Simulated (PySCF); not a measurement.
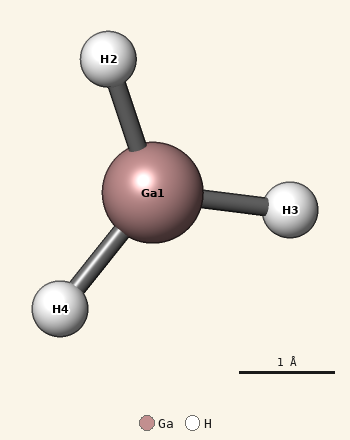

*The structure as given in the input (ball-and-stick view, seen at an oblique angle; atoms are numbered from 1 in the order of the input). Sticks mark near contacts.*

# Stability calculation of GaH3

GaH3, SMILES [H][Ga]([H])[H], computed with HF/def2-TZVP, RHF, dispersion D3(BJ) (PySCF 2.14.0).

The geometry comes from this level: GFN2-xTB.

The program's output:
```
converged SCF energy = -1924.97611215363
E = -1924.9761121536 Eh
<class 'pyscf.scf.hf.RHF'> wavefunction is stable in the internal stability analysis
<class 'pyscf.scf.hf.RHF'> wavefunction is stable in the real -> complex stability analysis
<class 'pyscf.scf.hf.RHF'> wavefunction is stable in the RHF/RKS -> UHF/UKS stability analysis
stable: internal True external True
```

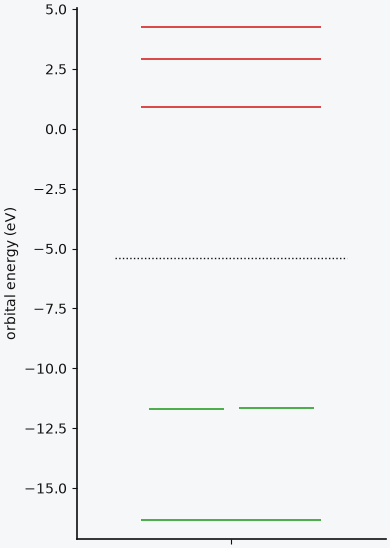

*Orbital energies near the frontier; the dotted line parts filled from empty levels, and levels within 0.02 eV of each other stand side by side.*

Highest filled −11.68 eV, lowest empty 0.90 eV, 12.58 eV apart.

This output came from the following input.

Input file (calc.py):
```python
from pyscf import gto

mol = gto.M(
    atom='''
Ga    -0.000302     0.000113     0.002419
H      2.959481    -0.055067     0.025266
H     -1.432072     2.590833    -0.035187
H     -1.527107    -2.535880     0.007502
''',
    cart=True,
    basis='def2-tzvp',
    unit='bohr',
    verbose=3,
    max_memory=1860,
    spin=0,
    charge=0,
)

mf = mol.RHF()
mf.disp = 'd3bj'
mf.conv_tol = 1e-11
mf.kernel()

energy = mf.e_tot
print('E = %.10f Eh' % energy)
mo_i, mo_e, stable_i, stable_e = mf.stability(internal=True, external=True, return_status=True)
print('stable: internal', stable_i, 'external', stable_e)
```

Run as:
```bash
OMP_NUM_THREADS=1 python calc.py
```

Summary:

```tsv
quantity	value
outcome	converged
total energy	−1924.976112 hartree
dispersion energy	−0.011600 hartree
basis functions	73
SCF solution under orbital rotations	stable
HOMO	−11.68 eV
LUMO	0.90 eV
dipole moment	0.01 D
hardware	1 thread of Arm Neoverse V1, 24 GiB of memory available, shared host
wall time	3.3 s
peak memory	0.15 GiB
```

Settings noted for this run: tied set to false; conv set to 1e-11; cart set to true; basis set to def2-TZVP (from aug-pcseg-1).
